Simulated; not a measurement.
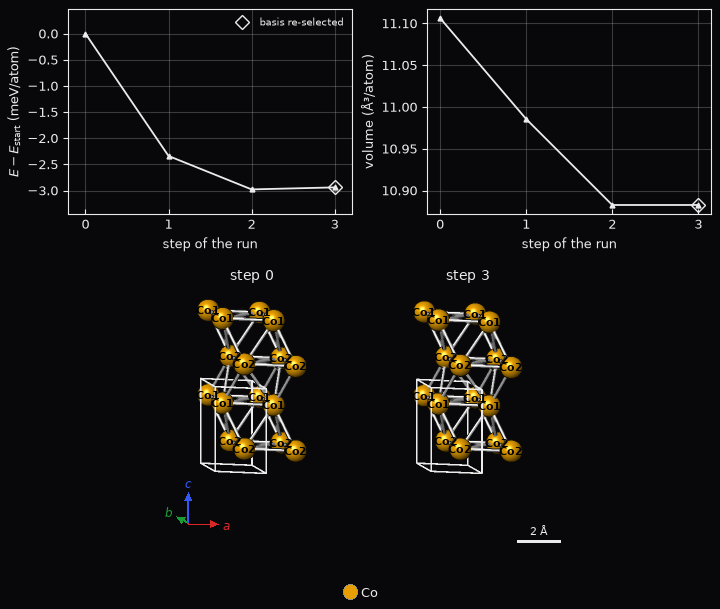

First and last geometry of a relaxation of solid Co (built on the hcp type) (coarse preliminary run), with the history of the run. The picture is a ball-and-stick view of the cell of the calculation, repeated 2 × 2 × 2 with one cell outlined, seen slightly off an axis.

Method: DFT PBE, scalar-relativistic, plane waves, PAW. Set-up: plane-wave cutoff 600 eV; k-point mesh 10 × 10 × 6; occupations gaussian; smearing width 0.05 eV; collinear spin; cell and atoms relaxed; force threshold 0.03 eV/Å; at most 60 steps.

What do the curves and the structures tell?

Answer. It converged. The atoms keep their places relative to the cell (all moves are under 0.005 Å). The volume changes by −2.0 %, with a = b 2.510 → 2.498 Å (−0.5 %), c 4.071 → 4.029 Å (−1.0 %). Near-neighbour distances that change, for instance: Co1–Co2 2.499 → 2.477 Å, Co1–Co1 2.510 → 2.498 Å. The space group stays P6_3/mmc (No. 194). Over 2 accepted moves (3 points after the start) the energy falls by 2.9 meV per atom. All forces vanish by symmetry, so only the cell relaxes. The pressure goes from −4.03 to 0.20 GPa. At 1 point the geometry stayed and the basis and grid were re-selected for the new cell (energy shift of less than 0.05 meV per atom at most each time). The run took about 30 core-seconds on a shared host.

| step | E − E(0), meV/atom | pressure, GPa | volume, Å³/atom | note |
| --- | --- | --- | --- | --- |
| 0 | 0.00 | -4.03 | 11.106 |  |
| 1 | -2.34 | -1.84 | 10.986 |  |
| 2 | -2.98 | 0.20 | 10.883 |  |
| 3 | -2.94 | 0.20 | 10.883 | same geometry, new basis |
